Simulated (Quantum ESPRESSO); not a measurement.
**Carriers in CO2 (invented, CdI2 type)**

Aim: where do the bands of CO2 (invented, CdI2 type) have their extrema, how heavy are electrons and holes, and what Seebeck coefficient follows?

Method: DFT PBEsol, scalar-relativistic, plane waves, GBRV ultrasoft pseudopotentials, in Quantum ESPRESSO 7.5.

## 1. The starting structure

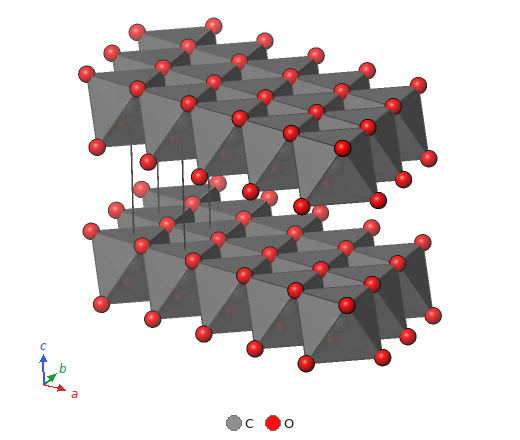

Start, viewed slightly off an axis; carbon grey, oxygen red. 4×2×1 cells are drawn. Some periodic images of atoms are drawn too.

## 2. A first look on a coarse mesh

A coarse mesh with broad smearing shows cheaply whether there is a gap and how far the cell is from rest. The later settings follow from it.

Input file probe.in:

```
&CONTROL
  calculation = 'scf'
  prefix      = 'x'
  outdir      = './tmp'
  pseudo_dir  = './pseudo'
  tprnfor     = .true.
  tstress     = .true.
  verbosity   = 'high'
/
&SYSTEM
  ibrav       = 0
  nat         = 3
  ntyp        = 2
  ecutwfc     = 45.0
  ecutrho     = 270.0
  occupations = 'smearing'
  smearing    = 'gaussian'
  degauss     = 0.01
/
&ELECTRONS
  conv_thr         = 1.0d-07
  mixing_beta      = 0.7
  electron_maxstep = 100
/
ATOMIC_SPECIES
 C      12.0110  C.upf
 O      15.9990  O.upf
CELL_PARAMETERS angstrom
     2.262739861    0.000000000    0.000000000
    -1.131369930    1.959590201    0.000000000
     0.000000000    0.000000000    4.747520000
ATOMIC_POSITIONS crystal
 C      0.000000000   0.000000000   0.000000000
 O      0.333333333   0.666666667   0.194577000
 O      0.666666667   0.333333333   0.805423000
K_POINTS automatic
 9 9 4 0 0 0
```

Command:

```bash
$ OMP_NUM_THREADS=1 mpirun -n 4 pw.x -nk 4 -in probe.in > probe.out
```

What it wrote:

```text
Program PWSCF v.7.5

     This program is part of the open-source Quantum ESPRESSO suite
     for quantum simulation of materials; please cite
         "P. Giannozzi et al., J. Phys.:Condens. Matter 21 395502 (2009);
         "P. Giannozzi et al., J. Phys.:Condens. Matter 29 465901 (2017);
         "P. Giannozzi et al., J. Chem. Phys. 152 154105 (2020);
     in publications or presentations arising from this work. More details at

     Message from routine setup:
     using ibrav=0 with symmetry is DISCOURAGED, use correct ibrav instead

     G-vector sticks info
     --------------------
     sticks:   dense  smooth     PW     G-vecs:    dense   smooth      PW
     Sum         349     223     73                10691     5733    1115

     Using Slab Decomposition

     bravais-lattice index     =            0
     lattice parameter (alat)  =       4.2760  a.u.
     unit-cell volume          =     142.0572 (a.u.)^3
     number of atoms/cell      =            3
     number of atomic types    =            2
     number of electrons       =        16.00
     number of Kohn-Sham states=           12
     kinetic-energy cutoff     =      45.0000  Ry
     charge density cutoff     =     270.0000  Ry
     scf convergence threshold =      1.0E-07
     mixing beta               =       0.7000
     number of iterations used =            8  plain     mixing
     Exchange-correlation= SLA  PW   PSX  PSC
                           (   1   4  10   8   0   0   0)

     celldm(1)=   4.275959  celldm(2)=   0.000000  celldm(3)=   0.000000
     celldm(4)=   0.000000  celldm(5)=   0.000000  celldm(6)=   0.000000

     crystal axes: (cart. coord. in units of alat)
               a(1) = (   1.000000   0.000000   0.000000 )
               a(2) = (  -0.500000   0.866025   0.000000 )
               a(3) = (   0.000000   0.000000   2.098129 )

     reciprocal axes: (cart. coord. in units 2 pi/alat)
               b(1) = (  1.000000  0.577350 -0.000000 )
               b(2) = (  0.000000  1.154701  0.000000 )
               b(3) = (  0.000000 -0.000000  0.476615 )

     PseudoPot. # 1 for C  read from file:
     ./pseudo/C.upf
     Pseudo is Ultrasoft + core correction, Zval =  4.0
     Using radial grid of  721 points,  4 beta functions with:
                l(1) =   0
                l(2) =   0
                l(3) =   1
                l(4) =   1
     Q(r) pseudized with  8 coefficients,  rinner =    1.100   1.100   1.100

     PseudoPot. # 2 for O  read from file:
     ./pseudo/O.upf
     Pseudo is Ultrasoft + core correction, Zval =  6.0
     Using radial grid of  737 points,  5 beta functions with:
                l(1) =   0
                l(2) =   0
                l(3) =   1
                l(4) =   1
                l(5) =   2
     Q(r) pseudized with  8 coefficients,  rinner =    0.900   0.900   0.900
                                                       0.900   0.900

     atomic species   valence    mass     pseudopotential
     C                 4.00    12.01100     C ( 1.00)
     O                 6.00    15.99900     O ( 1.00)

     12 Sym. Ops., with inversion, found

                                    s                        frac. trans.

      isym =  1     identity

 cryst.   s( 1) = (     1          0          0      )
                  (     0          1          0      )
                  (     0          0          1      )

 cart.    s( 1) = (  1.0000000 -0.0000000  0.0000000 )
                  (  0.0000000  1.0000000  0.0000000 )
                  (  0.0000000  0.0000000  1.0000000 )

      isym =  2     180 deg rotation - cart. axis [1,0,0]

 cryst.   s( 2) = (     1          0          0      )
                  (    -1         -1          0      )
                  (     0          0         -1      )

 cart.    s( 2) = (  1.0000000 -0.0000000  0.0000000 )
                  (  0.0000000 -1.0000000  0.0000000 )
                  (  0.0000000  0.0000000 -1.0000000 )

      isym =  3     120 deg rotation - cryst. axis [0,0,1]

 cryst.   s( 3) = (     0          1          0      )
                  (    -1         -1          0      )
                  (     0          0          1      )

 cart.    s( 3) = ( -0.5000000 -0.8660254  0.0000000 )
                  (  0.8660254 -0.5000000  0.0000000 )
                  (  0.0000000  0.0000000  1.0000000 )

      isym =  4     120 deg rotation - cryst. axis [0,0,-1]

 cryst.   s( 4) = (    -1         -1          0      )
                  (     1          0          0      )
                  (     0          0          1      )

 cart.    s( 4) = ( -0.5000000  0.8660254  0.0000000 )
                  ( -0.8660254 -0.5000000  0.0000000 )
                  (  0.0000000  0.0000000  1.0000000 )

      isym =  5     180 deg rotation - cryst. axis [0,1,0]

 cryst.   s( 5) = (    -1         -1          0      )
[...]
cart.    s( 5) = ( -0.5000000 -0.8660254  0.0000000 )
[...]
isym =  6     180 deg rotation - cryst. axis [1,1,0]

 cryst.   s( 6) = (     0          1          0      )
[...]
cart.    s( 6) = ( -0.5000000  0.8660254  0.0000000 )
[...]
isym =  7     inversion

 cryst.   s( 7) = (    -1          0          0      )
[...]
cart.    s( 7) = ( -1.0000000  0.0000000  0.0000000 )
[...]
isym =  8     inv. 180 deg rotation - cart. axis [1,0,0]

 cryst.   s( 8) = (    -1          0          0      )
[...]
cart.    s( 8) = ( -1.0000000  0.0000000  0.0000000 )
[...]
isym =  9     inv. 120 deg rotation - cryst. axis [0,0,1]

 cryst.   s( 9) = (     0         -1          0      )
[...]
cart.    s( 9) = (  0.5000000  0.8660254  0.0000000 )
[...]
isym = 10     inv. 120 deg rotation - cryst. axis [0,0,-1]

 cryst.   s(10) = (     1          1          0      )
[...]
cart.    s(10) = (  0.5000000 -0.8660254  0.0000000 )
[...]
isym = 11     inv. 180 deg rotation - cryst. axis [0,1,0]

 cryst.   s(11) = (     1          1          0      )
                  (     0         -1          0      )
                  (     0          0          1      )

 cart.    s(11) = (  0.5000000  0.8660254  0.0000000 )
                  (  0.8660254 -0.5000000  0.0000000 )
                  (  0.0000000  0.0000000  1.0000000 )

      isym = 12     inv. 180 deg rotation - cryst. axis [1,1,0]

 cryst.   s(12) = (     0         -1          0      )
[...]
k = 0.1111 0.5774 0.1192 (   723 PWs)   bands (ev):

[...]
k = 0.1111 0.5774-0.2383 (   712 PWs)   bands (ev):

[...]
k = 0.2222 0.3849 0.0000 (   731 PWs)   bands (ev):

[...]
k = 0.2222 0.3849 0.1192 (   717 PWs)   bands (ev):

[...]
k = 0.2222 0.3849-0.2383 (   714 PWs)   bands (ev):

[...]
k = 0.2222 0.5132 0.0000 (   714 PWs)   bands (ev):

[...]
k = 0.2222 0.5132 0.1192 (   718 PWs)   bands (ev):

[...]
k = 0.2222 0.5132-0.2383 (   720 PWs)   bands (ev):

[...]
k = 0.3333 0.5774 0.0000 (   720 PWs)   bands (ev):

[...]
k = 0.3333 0.5774 0.1192 (   720 PWs)   bands (ev):

[...]
k = 0.3333 0.5774-0.2383 (   714 PWs)   bands (ev):

[...]
occupation numbers
[...]
k = 0.0000 0.1283-0.1192 (   733 PWs)   bands (ev):

[...]
occupation numbers
[...]
k = 0.0000 0.2566-0.1192 (   732 PWs)   bands (ev):

[...]
occupation numbers
[...]
k = 0.0000 0.3849-0.1192 (   723 PWs)   bands (ev):

[...]
occupation numbers
[...]
k = 0.0000 0.5132-0.1192 (   717 PWs)   bands (ev):

   -13.6063 -11.0556  -4.7003  -2.4852   1.7700   2.8272   5.8468   6.4771
    11.7723  15.6551  16.6296  17.3146

     occupation numbers
     1.0000   1.0000   1.0000   1.0000   1.0000   1.0000   1.0000   1.0000
     0.0000   0.0000   0.0000   0.0000

          k =-0.1111 0.3208-0.1192 (   729 PWs)   bands (ev):

   -16.1372 -11.4932  -1.5374  -0.1808   1.2432   3.5554   5.6395   6.1747
    13.3557  15.5397  16.7168  17.1830

     occupation numbers
     1.0000   1.0000   1.0000   1.0000   1.0000   1.0000   1.0000   1.0000
     0.0000   0.0000   0.0000   0.0000

          k =-0.1111 0.4491-0.1192 (   720 PWs)   bands (ev):

   -14.3062 -10.8091  -4.0977  -1.6397   1.1086   2.5329   5.5169   6.2461
    12.6696  16.1764  16.5346  17.4322

     occupation numbers
     1.0000   1.0000   1.0000   1.0000   1.0000   1.0000   1.0000   1.0000
     0.0000   0.0000   0.0000   0.0000

          k =-0.2222 0.5132-0.1192 (   718 PWs)   bands (ev):

   -12.7590 -10.7743  -4.7313  -2.1152  -0.2228   1.4478   4.9714   6.1230
    13.4031  16.2596  17.4612  17.5330

     occupation numbers
     1.0000   1.0000   1.0000   1.0000   1.0000   1.0000   1.0000   1.0000
     0.0000   0.0000   0.0000   0.0000

     the Fermi energy is     9.5200 ev

!    total energy              =     -75.56427781 Ry
     estimated scf accuracy    <       0.00000005 Ry
     smearing contrib. (-TS)   =      -0.00000000 Ry
     internal energy E=F+TS    =     -75.56427781 Ry

     The total energy is F=E-TS. E is the sum of the following terms:
     one-electron contribution =     -30.86949765 Ry
     hartree contribution      =      25.82508891 Ry
     xc contribution           =     -17.94466805 Ry
     ewald contribution        =     -52.57520103 Ry

     convergence has been achieved in   7 iterations

     Forces acting on atoms (cartesian axes, Ry/au):

     atom    1 type  1   force =     0.00000000    0.00000000    0.00000000
     atom    2 type  2   force =     0.00000000   -0.00000000   -0.07268717
     atom    3 type  2   force =    -0.00000000   -0.00000000    0.07268717
     The non-local contrib.  to forces
     atom    1 type  1   force =     0.00000000    0.00000000    0.00000000
     atom    2 type  2   force =     0.00000000   -0.00000000   -1.73198691
     atom    3 type  2   force =     0.00000000   -0.00000000    1.73198691
     The ionic contribution  to forces
     atom    1 type  1   force =     0.00000000    0.00000000    0.00000000
     atom    2 type  2   force =     0.00000001   -0.00000000   15.29219395
     atom    3 type  2   force =    -0.00000001    0.00000000  -15.29219395
     The local contribution  to forces
     atom    1 type  1   force =     0.00000000    0.00000000    0.00000000
     atom    2 type  2   force =     0.00000007   -0.00000004  -13.64228067
     atom    3 type  2   force =    -0.00000007    0.00000004   13.64228067
     The core correction contribution to forces
     atom    1 type  1   force =    -0.00000000   -0.00000000   -0.00000000
     atom    2 type  2   force =     0.00000000   -0.00000000    0.00847805
     atom    3 type  2   force =    -0.00000000    0.00000000   -0.00847805
     The Hubbard contrib.    to forces
     atom    1 type  1   force =     0.00000000    0.00000000    0.00000000
     atom    2 type  2   force =     0.00000000    0.00000000    0.00000000
     atom    3 type  2   force =     0.00000000    0.00000000    0.00000000
     The SCF correction term to forces
     atom    1 type  1   force =    -0.00000000   -0.00000000   -0.00000000
     atom    2 type  2   force =    -0.00000000    0.00000000    0.00090841
     atom    3 type  2   force =     0.00000000   -0.00000000   -0.00090841

     Total force =     0.102795     Total SCF correction =     0.001285

     Computing stress (Cartesian axis) and pressure

          total   stress  (Ry/bohr**3)                   (kbar)     P=      143.72
   0.00229807  -0.00000000  -0.00000000          338.06       -0.00       -0.00
  -0.00000000   0.00229807  -0.00000000           -0.00      338.06       -0.00
   0.00000000   0.00000000  -0.00166508            0.00        0.00     -244.94

     kinetic stress (kbar)  24700.25     -0.00      0.00
                               -0.00  24700.25      0.00
                                0.00      0.00  25379.36

     local   stress (kbar) -38613.16     -0.00     -0.00
                               -0.00 -38613.16      0.00
                               -0.00      0.00  36989.14

     nonloc. stress (kbar)   3653.65     -0.00      0.00
                               -0.00   3653.65      0.00
                                0.00      0.00   3617.97

     hartree stress (kbar)  19348.63      0.00      0.00
                                0.00  19348.63      0.00
                                0.00      0.00 -11954.49

     exc-cor stress (kbar)  -5076.59      0.00      0.00
                                0.00  -5076.59      0.00
                                0.00      0.00  -5093.79

     corecor stress (kbar)   -695.39      0.00     -0.00
                                0.00   -695.39      0.00
                               -0.00      0.00   -698.39

     ewald   stress (kbar)  -2979.34     -0.00      0.00
                               -0.00  -2979.34     -0.00
                                0.00     -0.00 -48484.74

     hubbard stress (kbar)      0.00      0.00      0.00
                                0.00      0.00      0.00
                                0.00      0.00      0.00

     DFT-D   stress (kbar)      0.00      0.00      0.00
[...]
XDM     stress (kbar)      0.00      0.00      0.00
[...]
dft-nl  stress (kbar)      0.00      0.00      0.00
                                0.00      0.00      0.00
                                0.00      0.00      0.00

     TS-vdW  stress (kbar)      0.00      0.00      0.00
                                0.00      0.00      0.00
                                0.00      0.00      0.00

     MDB     stress (kbar)      0.00      0.00      0.00
                                0.00      0.00      0.00
                                0.00      0.00      0.00

     3D-RISM stress (kbar)      0.00      0.00      0.00
                                0.00      0.00      0.00
                                0.00      0.00      0.00

     Writing all to output data dir ./tmp/x.save/ :
     XML data file, charge density, pseudopotentials, collected wavefunctions

   JOB DONE.
```

It took 1.9 s on 4 MPI ranks of Arm Neoverse V2, shared host; peak memory 0.08 GiB; 6.1 s of CPU time.

A gap read on the k-mesh alone can miss the band edges.

Numbers from this step:

```
free energy                  : -1028.1044 eV
energy per atom              : -342.7015 eV
volume per atom              : 7.017 Å³
pressure                     : 14.37 GPa
gap on the ground-state mesh : 4.611 eV
```

Force by atom:

```csv
atom,x (eV/Å),y (eV/Å),z (eV/Å),size
C1,0.00,0.00,0.00,0.00
O2,0.00,0.00,-1.87,1.87
O3,0.00,0.00,1.87,1.87
```

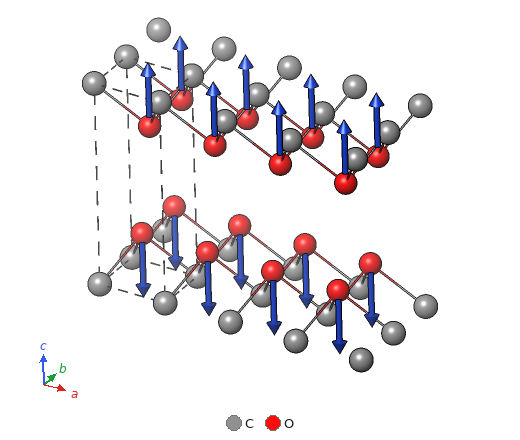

Force as arrows, the longest 1.87 eV/Å. Bonds to atoms that aren't drawn are left out. 4×2×1 cells are drawn. Some periodic images of atoms are drawn too.

The cell starts compressed (14.4 GPa), and the mesh shows a gap of 4.61 eV.

[end of part 1 of 6]

[Launcher and loader lines and one remark on files are left out of these logs.]

[Logs are printed without paths, hosts, clocks, repeated set-up lines and the standing remarks that a program may print on its own settings, such as how far it seeks lower states.]

[Hosts, paths, dates, database ids (printed as entryN), source tags and the programs' standing remarks are cut or masked in the printed files.]
